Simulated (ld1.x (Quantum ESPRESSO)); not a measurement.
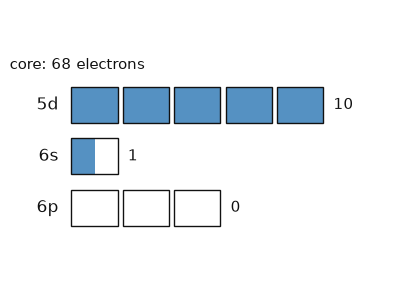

The valence shells of the reference configuration: a box for each of the 2l + 1 orbitals, shaded by the share of the shell that is filled, with the electron count at the right.

## Run report: Hg, pseudopotential generation (part 1 of 2)

System: mercury (Hg, Z = 80), core [Xe] 4f14, reference valence 5d10 6s1 6p0 (an ion of charge +1), valence charge 12.
Method: TM potential, PBE, fully relativistic, made with ld1.x (Quantum ESPRESSO) 7.5.

Input file:
```
 &input
   title='Hg', zed=80., rel=2, dft='PBE', iswitch=3,
   config='[Xe] 4f14 5d10 6s1 6p0', rel_dist='average',
   nld=5, rlderiv=2.70, eminld=-3.0, emaxld=5.0, deld=0.02
 /
 &inputp
   pseudotype=2, tm=.true., lloc=2,
   nlcc=.true., new_core_ps=.true., rcore=1.05,
   file_pseudopw='Hg.UPF', file_wfcaegen='ae.wfc', file_wfcncgen='nc.wfc', file_beta='beta', file_chi='chi'
 /
3
6S  1  0   1.00   0.00  2.30  2.30  0.0
6P  2  1   0.00   0.00  2.50  2.50  0.0
5D  3  2  10.00   0.00  2.20  2.20  0.0
 &test
   configts(1)='5d10 6s1 6p0'
 /
```

Input of the test run:
```
 &input
   title='Hg', zed=80., rel=2, dft='PBE', iswitch=2,
   config='[Xe] 4f14 5d10 6s1 6p0', rel_dist='average'
 /
 &test
   file_pseudo='Hg.UPF', nconf=8,
   configts(1)='5d10 6s1 6p0',
   configts(2)='5d10 6s2 6p0',
   configts(3)='5d10 6s0 6p0',
   configts(4)='5d9 6s0 6p0',
   configts(5)='5d8 6s0 6p0',
   configts(6)='5d9 6s2 6p1',
   configts(7)='5d10 6s1 6p1',
   configts(8)='5d10 6s1.5 6p0'
 /
```

Hardware: 1 CPU thread, shared host.

Run as:
```bash
ld1.x < Hg.in > Hg.out
```

Output:
```
     Program LD1 v.7.5
     --------------------------- All-electron run ----------------------------

     Hg
     dirac relativistic calculation

     atomic number is 80.00
     dft =PBE   lsd =0 sic =0 latt =0  beta=0.20 tr2=1.0E-14
     Exchange-correlation= PBE
                           (   1   4   3   4   0   0   0)
     mesh =1279 r(mesh) =  98.78773 a.u. xmin = -7.00 dx = 0.01250
     1 Ry =  13.60569312 eV, c = 137.03599908

     n l j   nl                  e(Ry)          e(Ha)          e(eV)
     Spin orbit split results
     1 0 0.5 1S 1( 2.00)     -6104.6002     -3052.3001    -83057.3171
     2 0 0.5 2S 1( 2.00)     -1081.5524      -540.7762    -14715.2704
     2 1 0.5 2P 1( 2.00)     -1037.5165      -518.7582    -14116.1305
     2 1 1.5 2P 1( 4.00)      -894.3345      -447.1673    -12168.0413
     3 0 0.5 3S 1( 2.00)      -257.1295      -128.5648     -3498.4254
     3 1 0.5 3P 1( 2.00)      -237.3411      -118.6706     -3229.1905
     3 1 1.5 3P 1( 4.00)      -205.6254      -102.8127     -2797.6757
     4 0 0.5 4S 1( 2.00)       -57.0511       -28.5255      -776.2196
     4 1 0.5 4P 1( 2.00)       -48.5738       -24.2869      -660.8799
     4 1 1.5 4P 1( 4.00)       -40.9160       -20.4580      -556.6901
     3 2 1.5 3D 1( 4.00)      -172.9518       -86.4759     -2353.1290
     3 2 2.5 3D 1( 6.00)      -166.1580       -83.0790     -2260.6949
     5 0 0.5 5S 1( 2.00)        -9.3304        -4.6652      -126.9467
     5 1 0.5 5P 1( 2.00)        -6.5381        -3.2691       -88.9559
     5 1 1.5 5P 1( 4.00)        -5.1971        -2.5985       -70.7097
     4 2 1.5 4D 1( 4.00)       -27.0852       -13.5426      -368.5131
     4 2 2.5 4D 1( 6.00)       -25.6579       -12.8289      -349.0934
     4 3 2.5 4F 1( 6.00)        -7.8626        -3.9313      -106.9766
     4 3 3.5 4F 1( 8.00)        -7.5545        -3.7773      -102.7844
     5 2 1.5 5D 1( 4.00)        -1.4690        -0.7345       -19.9874
     5 2 2.5 5D 1( 6.00)        -1.3314        -0.6657       -18.1144
     6 0 0.5 6S 1( 1.00)        -1.0818        -0.5409       -14.7190
     6 1 0.5 6P 1( 0.00)        -0.6140        -0.3070        -8.3538
     6 1 1.5 6P 1( 0.00)        -0.5254        -0.2627        -7.1486
     Averaged results
     1 0     1S 1( 2.00)     -6104.6002     -3052.3001    -83057.3171
     2 0     2S 1( 2.00)     -1081.5524      -540.7762    -14715.2704
     2 1     2P 1( 6.00)      -942.0618      -471.0309    -12817.4044
     3 0     3S 1( 2.00)      -257.1295      -128.5648     -3498.4254
     3 1     3P 1( 6.00)      -216.1973      -108.0986     -2941.5140
     4 0     4S 1( 2.00)       -57.0511       -28.5255      -776.2196
     4 1     4P 1( 6.00)       -43.4686       -21.7343      -591.4200
     3 2     3D 1(10.00)      -168.8755       -84.4378     -2297.6685
     5 0     5S 1( 2.00)        -9.3304        -4.6652      -126.9467
     5 1     5P 1( 6.00)        -5.6441        -2.8220       -76.7917
     4 2     4D 1(10.00)       -26.2288       -13.1144      -356.8613
     4 3     4F 1(14.00)        -7.6866        -3.8433      -104.5810
     5 2     5D 1(10.00)        -1.3865        -0.6932       -18.8636
     6 0     6S 1( 1.00)        -1.0818        -0.5409       -14.7190
     6 1     6P 1( 0.00)        -0.5549        -0.2775        -7.5503

     final scf error:  5.0E-15 reached in  34 iterations

     Etot =  -39323.535768 Ry,  -19661.767884 Ha, -535023.960164 eV

     Ekin =   45388.326726 Ry,   22694.163363 Ha,  617539.644794 eV
     Encl =  -99181.846982 Ry,  -49590.923491 Ha,-1349437.773405 eV
     Eh   =   15216.975439 Ry,    7608.487720 Ha,  207037.498084 eV
     Exc  =    -746.990950 Ry,    -373.495475 Ha,  -10163.329638 eV

     normalization and overlap integrals

     s(1S/1S) =  1.000000  <r> =   0.0166  <r2> =    0.0004  r(max) =   0.0102
     s(2S/2S) =  1.000000  <r> =   0.0692  <r2> =    0.0057  r(max) =   0.0589
     s(2P/2P) =  1.000000  <r> =   0.0569  <r2> =    0.0041  r(max) =   0.0442
     s(2P/2P) =  1.000000  <r> =   0.0656  <r2> =    0.0052  r(max) =   0.0513
     s(3S/3S) =  1.000000  <r> =   0.1801  <r2> =    0.0372  r(max) =   0.1662
     s(3P/3P) =  1.000000  <r> =   0.1704  <r2> =    0.0339  r(max) =   0.1561
     s(3P/3P) =  1.000000  <r> =   0.1863  <r2> =    0.0403  r(max) =   0.1704
     s(4S/4S) =  1.000000  <r> =   0.3990  <r2> =    0.1799  r(max) =   0.3746
     s(4P/4P) =  1.000000  <r> =   0.4011  <r2> =    0.1833  r(max) =   0.3746
     s(4P/4P) =  1.000000  <r> =   0.4353  <r2> =    0.2154  r(max) =   0.4037
     s(3D/3D) =  1.000000  <r> =   0.1621  <r2> =    0.0309  r(max) =   0.1327
     s(3D/3D) =  1.000000  <r> =   0.1670  <r2> =    0.0326  r(max) =   0.1378
     s(5S/5S) =  1.000000  <r> =   0.9026  <r2> =    0.9142  r(max) =   0.8336
     s(5P/5P) =  1.000000  <r> =   0.9725  <r2> =    1.0687  r(max) =   0.8763
     s(5P/5P) =  1.000000  <r> =   1.0694  <r2> =    1.2939  r(max) =   0.9565
     s(4D/4D) =  1.000000  <r> =   0.4425  <r2> =    0.2264  r(max) =   0.3987
     s(4D/4D) =  1.000000  <r> =   0.4536  <r2> =    0.2377  r(max) =   0.4088
     s(4F/4F) =  1.000000  <r> =   0.4793  <r2> =    0.2773  r(max) =   0.3653
     s(4F/4F) =  1.000000  <r> =   0.4860  <r2> =    0.2852  r(max) =   0.3699
     s(5D/5D) =  1.000000  <r> =   1.4362  <r2> =    2.4327  r(max) =   1.1394
     s(5D/5D) =  1.000000  <r> =   1.4972  <r2> =    2.6522  r(max) =   1.1829
     s(6S/6S) =  1.000000  <r> =   2.5126  <r2> =    7.1579  r(max) =   2.1286
     s(6P/6P) =  1.000000  <r> =   3.1929  <r2> =   11.6788  r(max) =   2.6326
     s(6P/6P) =  1.000000  <r> =   3.5630  <r2> =   14.4946  r(max) =   2.9461

     ------------------------ End of All-electron run ------------------------

     --------------------- Generating NC pseudopotential ---------------------

      Generating local pot.: lloc=2, j= 1.50, matching radius rcloc =   2.2000

      Generating local pot.: lloc=2, j= 2.50, matching radius rcloc =   2.2000

      Computing core charge for nlcc:

       r > 1.06 : true rho core
      Core charge pseudized with two Bessel functions
      Integrated core pseudo-charge :  18.49

     Fully relativistic calculation: |psi|^2

     Wfc 6S LC norm =  0.99991960 SC norm =  0.00007802 missing  0.00000237

     Wfc 6P LC norm =  0.99995320 SC norm =  0.00004655 missing  0.00000024

     Wfc 6P LC norm =  0.99996304 SC norm =  0.00003235 missing  0.00000461

      Wfc   6S  rcut= 2.323  Using Troullier-Martins method

      Wfc   6P  rcut= 2.504  Using Troullier-Martins method

      Wfc   6P  rcut= 2.504  Using Troullier-Martins method

     ------------------- End of pseudopotential generation -------------------

     --------------------------- All-electron run ----------------------------

     Hg
     dirac relativistic calculation

     atomic number is 80.00
     dft =PBE   lsd =0 sic =0 latt =0  beta=0.20 tr2=1.0E-14
     Exchange-correlation= PBE
                           (   1   4   3   4   0   0   0)
     mesh =1279 r(mesh) =  98.78773 a.u. xmin = -7.00 dx = 0.01250
     1 Ry =  13.60569312 eV, c = 137.03599908

     n l j   nl                  e(Ry)          e(Ha)          e(eV)
     Spin orbit split results
     1 0 0.5 1S 1( 2.00)     -6104.6002     -3052.3001    -83057.3171
     2 0 0.5 2S 1( 2.00)     -1081.5524      -540.7762    -14715.2704
     2 1 0.5 2P 1( 2.00)     -1037.5165      -518.7582    -14116.1305
     2 1 1.5 2P 1( 4.00)      -894.3345      -447.1673    -12168.0413
     3 0 0.5 3S 1( 2.00)      -257.1295      -128.5648     -3498.4254
     3 1 0.5 3P 1( 2.00)      -237.3411      -118.6706     -3229.1905
     3 1 1.5 3P 1( 4.00)      -205.6254      -102.8127     -2797.6757
     4 0 0.5 4S 1( 2.00)       -57.0511       -28.5255      -776.2196
     4 1 0.5 4P 1( 2.00)       -48.5738       -24.2869      -660.8799
     4 1 1.5 4P 1( 4.00)       -40.9160       -20.4580      -556.6901
     3 2 1.5 3D 1( 4.00)      -172.9518       -86.4759     -2353.1290
     3 2 2.5 3D 1( 6.00)      -166.1580       -83.0790     -2260.6949
     5 0 0.5 5S 1( 2.00)        -9.3304        -4.6652      -126.9467
     5 1 0.5 5P 1( 2.00)        -6.5381        -3.2691       -88.9559
     5 1 1.5 5P 1( 4.00)        -5.1971        -2.5985       -70.7097
     4 2 1.5 4D 1( 4.00)       -27.0852       -13.5426      -368.5131
     4 2 2.5 4D 1( 6.00)       -25.6579       -12.8289      -349.0934
     4 3 2.5 4F 1( 6.00)        -7.8626        -3.9313      -106.9766
     4 3 3.5 4F 1( 8.00)        -7.5545        -3.7773      -102.7844
     5 2 1.5 5D 1( 4.00)        -1.4690        -0.7345       -19.9874
     5 2 2.5 5D 1( 6.00)        -1.3314        -0.6657       -18.1144
     6 0 0.5 6S 1( 1.00)        -1.0818        -0.5409       -14.7190
     6 1 0.5 6P 1( 0.00)        -0.6140        -0.3070        -8.3538
     6 1 1.5 6P 1( 0.00)        -0.5254        -0.2627        -7.1486
     Averaged results
     1 0     1S 1( 2.00)     -6104.6002     -3052.3001    -83057.3171
     2 0     2S 1( 2.00)     -1081.5524      -540.7762    -14715.2704
     2 1     2P 1( 6.00)      -942.0618      -471.0309    -12817.4044
     3 0     3S 1( 2.00)      -257.1295      -128.5648     -3498.4254
     3 1     3P 1( 6.00)      -216.1973      -108.0986     -2941.5140
     4 0     4S 1( 2.00)       -57.0511       -28.5255      -776.2196
     4 1     4P 1( 6.00)       -43.4686       -21.7343      -591.4200
     3 2     3D 1(10.00)      -168.8755       -84.4378     -2297.6685
     5 0     5S 1( 2.00)        -9.3304        -4.6652      -126.9467
     5 1     5P 1( 6.00)        -5.6441        -2.8220       -76.7917
     4 2     4D 1(10.00)       -26.2288       -13.1144      -356.8613
     4 3     4F 1(14.00)        -7.6866        -3.8433      -104.5810
     5 2     5D 1(10.00)        -1.3865        -0.6932       -18.8636
     6 0     6S 1( 1.00)        -1.0818        -0.5409       -14.7190
     6 1     6P 1( 0.00)        -0.5549        -0.2775        -7.5503

     final scf error:  5.0E-15 reached in  34 iterations

     Etot =  -39323.535768 Ry,  -19661.767884 Ha, -535023.960164 eV

     Ekin =   45388.326726 Ry,   22694.163363 Ha,  617539.644794 eV
     Encl =  -99181.846982 Ry,  -49590.923491 Ha,-1349437.773405 eV
     Eh   =   15216.975439 Ry,    7608.487720 Ha,  207037.498084 eV
     Exc  =    -746.990950 Ry,    -373.495475 Ha,  -10163.329638 eV

     normalization and overlap integrals

     s(1S/1S) =  1.000000  <r> =   0.0166  <r2> =    0.0004  r(max) =   0.0102
     s(2S/2S) =  1.000000  <r> =   0.0692  <r2> =    0.0057  r(max) =   0.0589
     s(2P/2P) =  1.000000  <r> =   0.0569  <r2> =    0.0041  r(max) =   0.0442
     s(2P/2P) =  1.000000  <r> =   0.0656  <r2> =    0.0052  r(max) =   0.0513
     s(3S/3S) =  1.000000  <r> =   0.1801  <r2> =    0.0372  r(max) =   0.1662
     s(3P/3P) =  1.000000  <r> =   0.1704  <r2> =    0.0339  r(max) =   0.1561
     s(3P/3P) =  1.000000  <r> =   0.1863  <r2> =    0.0403  r(max) =   0.1704
     s(4S/4S) =  1.000000  <r> =   0.3990  <r2> =    0.1799  r(max) =   0.3746
     s(4P/4P) =  1.000000  <r> =   0.4011  <r2> =    0.1833  r(max) =   0.3746
     s(4P/4P) =  1.000000  <r> =   0.4353  <r2> =    0.2154  r(max) =   0.4037
     s(3D/3D) =  1.000000  <r> =   0.1621  <r2> =    0.0309  r(max) =   0.1327
     s(3D/3D) =  1.000000  <r> =   0.1670  <r2> =    0.0326  r(max) =   0.1378
     s(5S/5S) =  1.000000  <r> =   0.9026  <r2> =    0.9142  r(max) =   0.8336
     s(5P/5P) =  1.000000  <r> =   0.9725  <r2> =    1.0687  r(max) =   0.8763
     s(5P/5P) =  1.000000  <r> =   1.0694  <r2> =    1.2939  r(max) =   0.9565
     s(4D/4D) =  1.000000  <r> =   0.4425  <r2> =    0.2264  r(max) =   0.3987
     s(4D/4D) =  1.000000  <r> =   0.4536  <r2> =    0.2377  r(max) =   0.4088
     s(4F/4F) =  1.000000  <r> =   0.4793  <r2> =    0.2773  r(max) =   0.3653
     s(4F/4F) =  1.000000  <r> =   0.4860  <r2> =    0.2852  r(max) =   0.3699
     s(5D/5D) =  1.000000  <r> =   1.4362  <r2> =    2.4327  r(max) =   1.1394
     s(5D/5D) =  1.000000  <r> =   1.4972  <r2> =    2.6522  r(max) =   1.1829
     s(6S/6S) =  1.000000  <r> =   2.5126  <r2> =    7.1579  r(max) =   2.1286
     s(6P/6P) =  1.000000  <r> =   3.1929  <r2> =   11.6788  r(max) =   2.6326
     s(6P/6P) =  1.000000  <r> =   3.5630  <r2> =   14.4946  r(max) =   2.9461

     ------------------------ End of All-electron run ------------------------

     Computing logarithmic derivative in   2.71622
     Computing logarithmic derivative in   2.71622
     Computing the partial wave expansion
     R is outside the sphere for l=    0 j= 0.50
     R is outside the sphere for l=    1 j= 0.50
     R is outside the sphere for l=    1 j= 1.50
       no projector for channel:   2
       no projector for channel:   2

     ---------------------- Testing the pseudopotential ----------------------

     Hg
     dirac relativistic calculation

     atomic number is 80.00   valence charge is 12.00
     dft =PBE   lsd =0 sic =0 latt =0  beta=0.20 tr2=1.0E-14
     mesh =1279 r(mesh) =  98.78773 xmin = -7.00 dx = 0.01250

     n l  j  nl             e AE (Ry)       e PS (Ry)    De AE-PS (Ry)
     3 2 1.5 5D   1( 4.00)       -1.46905       -1.38463       -0.08442  !
     3 2 2.5 5D   1( 6.00)       -1.33139       -1.38463        0.05324  !
     1 0 0.5 6S   1( 1.00)       -1.08183       -1.08183        0.00000
     2 1 0.5 6P   1( 0.00)       -0.61400       -0.61399       -0.00000
     2 1 1.5 6P   1( 0.00)       -0.52541       -0.52541        0.00000

     eps = 6.1E-15  iter = 11

     Etot =  -39323.535768 Ry,  -19661.767884 Ha, -535023.960164 eV
     Etotps =  -125.812278 Ry,     -62.906139 Ha,   -1711.763246 eV

     Ekin =      55.771187 Ry,      27.885593 Ha,     758.805655 eV
     Encl =    -192.722240 Ry,     -96.361120 Ha,   -2622.119652 eV
     Ehrt =      69.888164 Ry,      34.944082 Ha,     950.876907 eV
     Ecxc =     -59.526058 Ry,     -29.763029 Ha,    -809.893277 eV
     (Ecc =     -42.940843 Ry,     -21.470422 Ha,    -584.239937 eV)
     Epseu=       0.776669 Ry,       0.388335 Ha,      10.567121 eV

     ---------------------- End of pseudopotential test ----------------------
```

Output of the test run (extracts):
```
     ---------------------- Testing the pseudopotential ----------------------

     Hg
     dirac relativistic calculation

     atomic number is 80.00   valence charge is 12.00
     dft =PBE   lsd =0 sic =0 latt =0  beta=0.20 tr2=1.0E-14
     mesh =1279 r(mesh) =  98.78773 xmin = -7.00 dx = 0.01250

     n l  j  nl             e AE (Ry)       e PS (Ry)    De AE-PS (Ry)
     3 2 1.5 5D   1( 4.00)       -1.46905       -1.38463       -0.08442  !
     3 2 2.5 5D   1( 6.00)       -1.33139       -1.38463        0.05324  !
     1 0 0.5 6S   1( 1.00)       -1.08183       -1.08183        0.00000
     2 1 0.5 6P   1( 0.00)       -0.61400       -0.61399       -0.00000
     2 1 1.5 6P   1( 0.00)       -0.52541       -0.52541        0.00000

     eps = 6.1E-15  iter = 11

     Etot =  -39323.535768 Ry,  -19661.767884 Ha, -535023.960164 eV
     Etotps =  -125.812278 Ry,     -62.906139 Ha,   -1711.763246 eV

     Ekin =      55.771187 Ry,      27.885593 Ha,     758.805655 eV
     Encl =    -192.722240 Ry,     -96.361120 Ha,   -2622.119652 eV
     Ehrt =      69.888164 Ry,      34.944082 Ha,     950.876907 eV
     Ecxc =     -59.526058 Ry,     -29.763029 Ha,    -809.893277 eV
     (Ecc =     -42.940843 Ry,     -21.470422 Ha,    -584.239937 eV)
     Epseu=       0.776669 Ry,       0.388335 Ha,      10.567121 eV

     ---------------------- End of pseudopotential test ----------------------

     ---------------------- Testing the pseudopotential ----------------------

     Hg
     dirac relativistic calculation

     atomic number is 80.00   valence charge is 12.00
     dft =PBE   lsd =0 sic =0 latt =0  beta=0.20 tr2=1.0E-14
     mesh =1279 r(mesh) =  98.78773 xmin = -7.00 dx = 0.01250

     n l  j  nl             e AE (Ry)       e PS (Ry)    De AE-PS (Ry)
     3 2 1.5 5D   1( 4.00)       -0.80809       -0.72617       -0.08192  !
     3 2 2.5 5D   1( 6.00)       -0.67325       -0.72617        0.05292  !
     1 0 0.5 6S   1( 2.00)       -0.50190       -0.50068       -0.00123
     2 1 0.5 6P   1( 0.00)       -0.11419       -0.11419        0.00000
     2 1 1.5 6P   1( 0.00)       -0.06610       -0.06547       -0.00063

     eps = 6.0E-15  iter = 12

     Etot =  -39324.322277 Ry,  -19662.161139 Ha, -535034.661174 eV
     Etotps =  -126.598076 Ry,     -63.299038 Ha,   -1722.454566 eV
     dEtot_ae =      -0.786510 Ry
     dEtot_ps =      -0.785798 Ry,   Delta E=      -0.000712 Ry

     Ekin =      55.067718 Ry,      27.533859 Ha,     749.234476 eV
     Encl =    -200.503767 Ry,    -100.251884 Ha,   -2727.992725 eV
     Ehrt =      77.505562 Ry,      38.752781 Ha,    1054.516885 eV
     Ecxc =     -59.976667 Ry,     -29.988333 Ha,    -816.024121 eV
     (Ecc =     -42.940843 Ry,     -21.470422 Ha,    -584.239937 eV)
     Epseu=       1.309078 Ry,       0.654539 Ha,      17.810919 eV

     ---------------------- End of pseudopotential test ----------------------

     ---------------------- Testing the pseudopotential ----------------------

     Hg
     dirac relativistic calculation

     atomic number is 80.00   valence charge is 12.00
     dft =PBE   lsd =0 sic =0 latt =0  beta=0.20 tr2=1.0E-14
     mesh =1279 r(mesh) =  98.78773 xmin = -7.00 dx = 0.01250

     n l  j  nl             e AE (Ry)       e PS (Ry)    De AE-PS (Ry)
     3 2 1.5 5D   1( 4.00)       -2.20076       -2.11401       -0.08675  !
     3 2 2.5 5D   1( 6.00)       -2.05953       -2.11401        0.05449  !
     1 0 0.5 6S   1( 0.00)       -1.71674       -1.71934        0.00260
     2 1 0.5 6P   1( 0.00)       -1.18359       -1.18972        0.00613  !
     2 1 1.5 6P   1( 0.00)       -1.05994       -1.11787        0.05793  !

     eps = 9.9E-17  iter = 12

     Etot =  -39322.140426 Ry,  -19661.070213 Ha, -535004.975570 eV
     Etotps =  -124.415761 Ry,     -62.207880 Ha,   -1692.762661 eV
     dEtot_ae =       1.395342 Ry
     dEtot_ps =       1.396517 Ry,   Delta E=      -0.001175 Ry

     Ekin =      56.529895 Ry,      28.264947 Ha,     769.128402 eV
     Encl =    -184.019935 Ry,     -92.009967 Ha,   -2503.718761 eV
     Ehrt =      62.103691 Ry,      31.051846 Ha,     844.963765 eV
     Ecxc =     -59.029412 Ry,     -29.514706 Ha,    -803.136068 eV
     (Ecc =     -42.940843 Ry,     -21.470422 Ha,    -584.239937 eV)

     ---------------------- End of pseudopotential test ----------------------

     ---------------------- Testing the pseudopotential ----------------------

     Hg
     dirac relativistic calculation

     atomic number is 80.00   valence charge is 12.00
     dft =PBE   lsd =0 sic =0 latt =0  beta=0.20 tr2=1.0E-14
     mesh =1279 r(mesh) =  98.78773 xmin = -7.00 dx = 0.01250

     n l  j  nl             e AE (Ry)       e PS (Ry)    De AE-PS (Ry)
     3 2 1.5 5D   1( 3.60)       -3.21209       -3.12855       -0.08354  !
     3 2 2.5 5D   1( 5.40)       -3.05991       -3.12855        0.06864  !
     1 0 0.5 6S   1( 0.00)       -2.50912       -2.51270        0.00358
     2 1 0.5 6P   1( 0.00)       -1.89378       -2.19648        0.30270  !
     2 1 1.5 6P   1( 0.00)       -1.72587       -1.72587        0.00000

     eps = 2.8E-15  iter =  9

     Etot =  -39319.529003 Ry,  -19659.764501 Ha, -534969.445350 eV
     Etotps =  -121.801914 Ry,     -60.900957 Ha,   -1657.199466 eV
     dEtot_ae =       4.006765 Ry
     dEtot_ps =       4.010364 Ry,   Delta E=      -0.003599 Ry

     Ekin =      53.988219 Ry,      26.994110 Ha,     734.547141 eV
     Encl =    -170.127219 Ry,     -85.063609 Ha,   -2314.698729 eV
     Ehrt =      52.225468 Ry,      26.112734 Ha,     710.563688 eV
     Ecxc =     -57.888382 Ry,     -28.944191 Ha,    -787.611565 eV
     (Ecc =     -42.940843 Ry,     -21.470422 Ha,    -584.239937 eV)

     ---------------------- End of pseudopotential test ----------------------
```

(Continued in part 2.) Outcome of the run: generated, with a ghost state; no spin-orbit splitting in 5d; the pseudo-atom misses its reference levels by up to 1.15 eV (5d).

Time and hardware: the calculation behind this took 3 s of wall time on one thread (processor not recorded).
